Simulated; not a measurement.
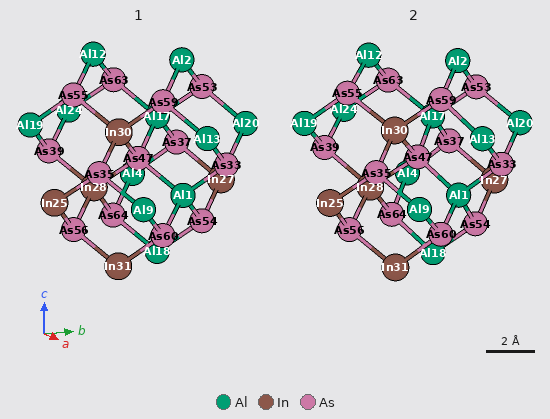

Two geometries of crystalline Al24In8As32 (a generated structure), drawn at one scale. One is the start of a relaxation, the other its converged end. A ball-and-stick model of the atoms within 5.0 Å of the atom that moves most (axes of the cell of the calculation (origin shifted)), seen slightly off an axis.

The calculation used DFT, PBEsol, PAW, plane waves. (plane-wave cutoff 420 eV; k-point mesh 1 × 1 × 1; mesh shifted by (0.25, 0.25, 0.25); no spin polarisation; cell relaxed at fixed shape; force threshold 0.03 eV/Å; at most 80 steps)

Q: Which of the two is the end point?

A: Structure 2 is the relaxed one. Over 4 geometry steps the energy falls by 2.318 eV per cell of the calculation. Largest force component: 2.1 eV/Å at the start, 0.013 eV/Å at the end. Pressure: 0.49 GPa at the start and 0.00 GPa at the end. The largest moves relative to the cell, 0.21 Å, are those of As46 and As47. As47 goes along [1 3 1]. By element the largest moves are As 0.21 Å, Al 0.11 Å, In 0.11 Å. Cell: a = b = c 11.555 → 11.545 Å (−0.1 %). Volume −0.2 %. Near-neighbour distances that change, for instance: In28–As47 2.468 → 2.590 Å, In31–As60 2.510 → 2.623 Å, In25–As56 2.482 → 2.589 Å, In27–As54 2.522 → 2.622 Å. Bond angles that change, for instance: Al1–As47–Al17 109.8° → 116.7°, As47–Al1–As60 108.3° → 113.2°, As47–Al17–As53 109.8° → 105.0°. The space group stays P1 (No. 1).

The run behind this (64 atoms in its input) needed 20 s (wall time) on one NVIDIA H100 GPU, with 4 threads of AMD EPYC 7R13. Launch command: `dft run in.yaml --threads 4 --pin off --max-ram 61750MiB --runs-dir r --events-out ev --progress --plain --backend cuda --devices 0, --max-vram 37GiB`. The host was shared with other jobs. The program was a development build.
